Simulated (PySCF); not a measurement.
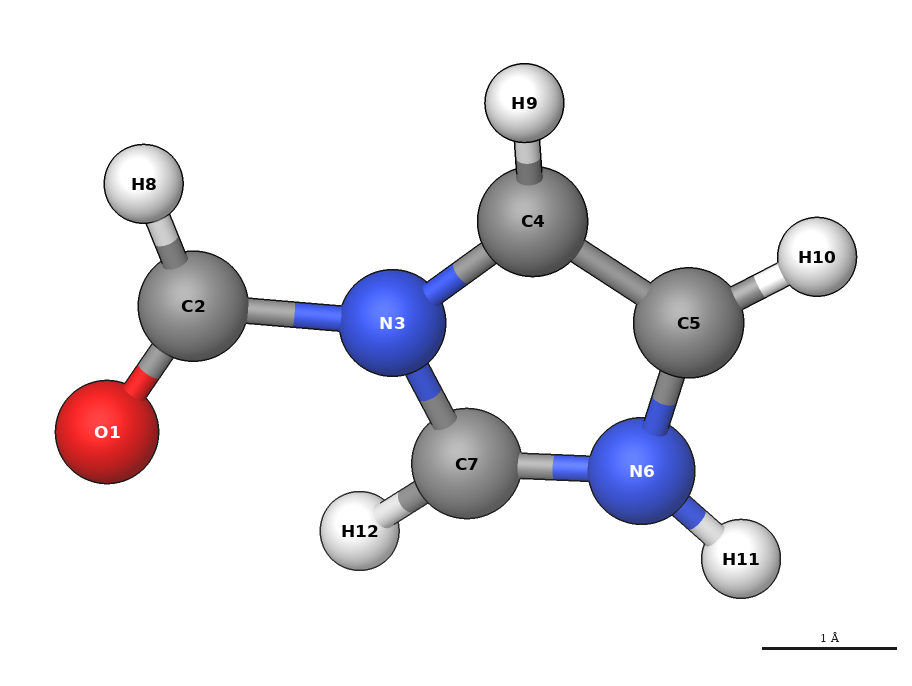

Atoms carry their numbers in the input. State: charge +1, singlet. Geometry: a distorted geometry made from a computed GFN2-xTB structure, not a minimum.

What is the geometry at N3?

N3 has 3 neighbours (C2 at 1.50, C4 at 1.41, C7 at 1.36 Å); the arrangement is trigonal planar.

What is the geometry at C2?

C2 has 3 neighbours (O1 at 1.21, N3 at 1.50, H8 at 1.12 Å); the arrangement is trigonal planar.

How are the neighbours of atom 7 arranged?

C7 has 3 neighbours (N3 at 1.36, N6 at 1.33, H12 at 1.28 Å); the arrangement is trigonal planar.

What is the geometry at N6?

N6 has 3 neighbours (C5 at 1.37, C7 at 1.33, H11 at 1.08 Å); the arrangement is trigonal planar.

What is the dihedral angle C4–N3–C7–N6?

8° in size, that is syn (eclipsed).

The PBE0/pcSseg-1 NMR shielding run behind this (12 atoms in its input) took 13 s of wall time on one thread of Arm Neoverse V1, with a peak memory of 0.69 GiB. The host was shared with other jobs.
